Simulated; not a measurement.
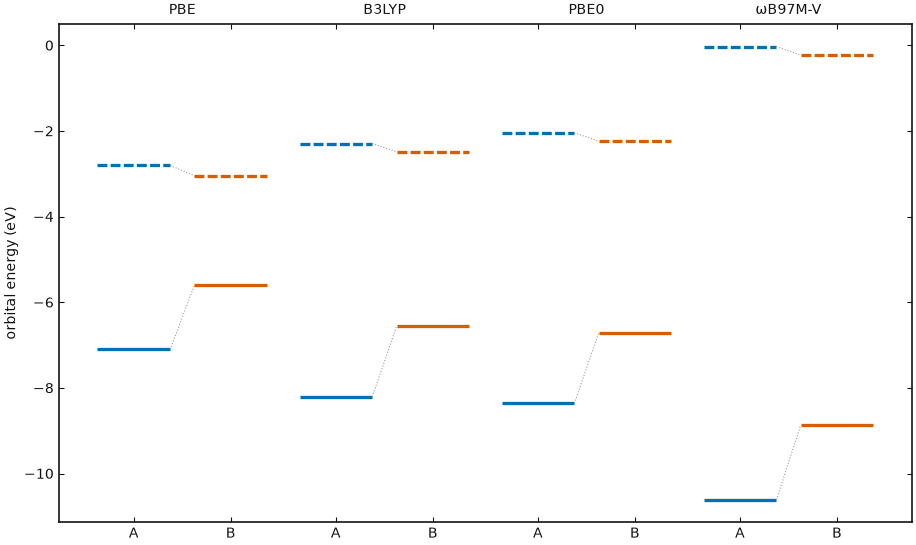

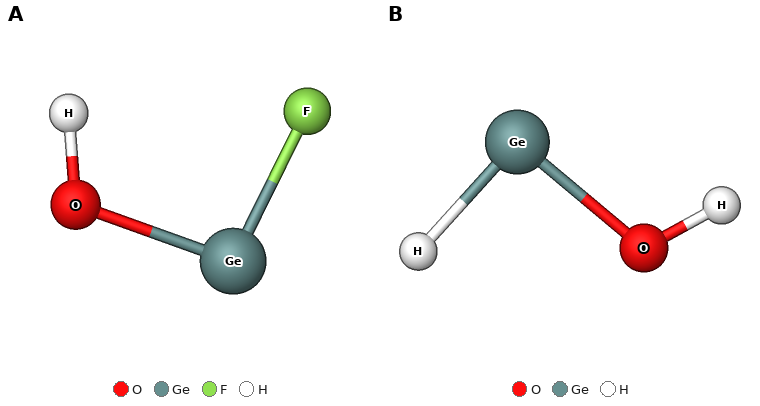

One change: A, GeHOF (SMILES [OH][Ge][F]), becomes B, GeH₂O (SMILES [OH][GeH]). F on Ge is replaced by H. HOMO (solid) and LUMO (dashed) computed in def2-TZVPP at PBE0-D4/def2-TZVP geometries, both minima by their frequencies, gas phase.

> What does the change do to HOMO and LUMO?

PBE: the HOMO rises by 1.51 eV, the LUMO falls by 0.24 eV, and the separation goes from 4.30 to 2.55 eV. B3LYP: the HOMO rises by 1.64 eV, the LUMO falls by 0.19 eV, and the separation goes from 5.91 to 4.08 eV. PBE0: the HOMO rises by 1.64 eV, the LUMO falls by 0.20 eV, and the separation goes from 6.32 to 4.48 eV. ωB97M-V: the HOMO rises by 1.74 eV, the LUMO falls by 0.20 eV, and the separation goes from 10.58 to 8.64 eV.

> Do the functionals agree on the effect?

They agree on the direction for both levels; the HOMO shift lies between 1.51 and 1.74 eV and the LUMO shift between −0.24 and −0.19 eV, while the separations themselves differ by up to 6.3 eV between functionals.
